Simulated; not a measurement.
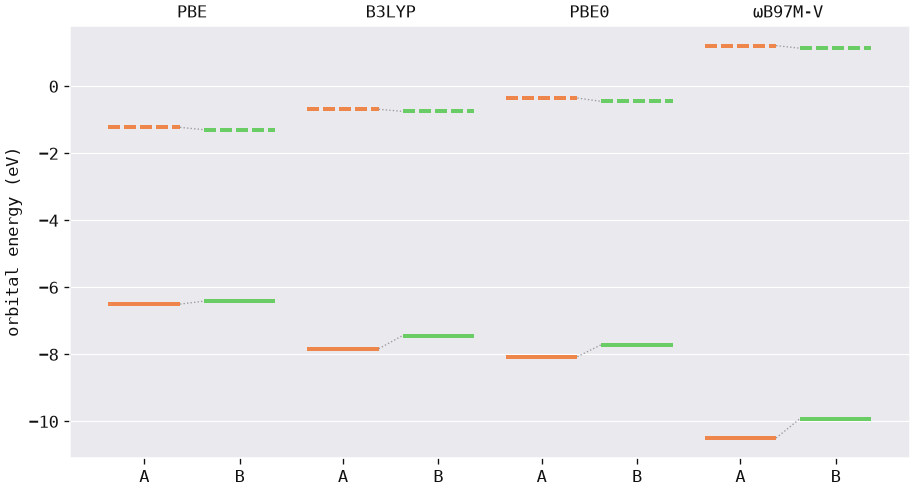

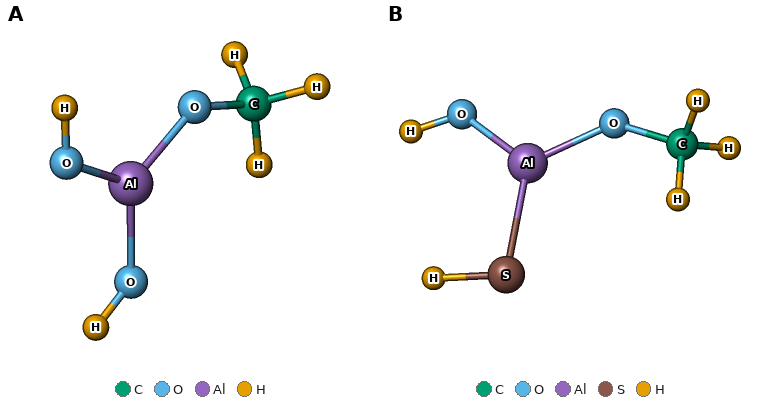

One change: A, CH₅AlO₃ (SMILES C[O][Al]([OH])[OH]), becomes B, CH₅AlO₂S (SMILES C[O][Al]([OH])[SH]). OH on Al is replaced by SH. HOMO (solid) and LUMO (dashed) computed in def2-TZVPP at PBE0-D4/def2-TZVP geometries, both minima by their frequencies, gas phase. Empty levels above zero depend strongly on the basis.

What does the change do to HOMO and LUMO?

Answer. PBE: the HOMO rises by 0.09 eV, the LUMO falls by 0.07 eV, and the separation goes from 5.27 to 5.12 eV. B3LYP: the HOMO rises by 0.39 eV, the LUMO falls by 0.06 eV, and the separation goes from 7.15 to 6.69 eV. PBE0: the HOMO rises by 0.36 eV, the LUMO falls by 0.10 eV, and the separation goes from 7.72 to 7.26 eV. ωB97M-V: the HOMO rises by 0.58 eV, the LUMO falls by 0.08 eV, and the separation goes from 11.71 to 11.05 eV.

Do the functionals agree on the effect?

Answer. They agree on the direction for both levels; the HOMO shift lies between 0.09 and 0.58 eV and the LUMO shift between −0.10 and −0.06 eV, while the separations themselves differ by up to 6.4 eV between functionals.

Note: one conformer of each flexible molecule.
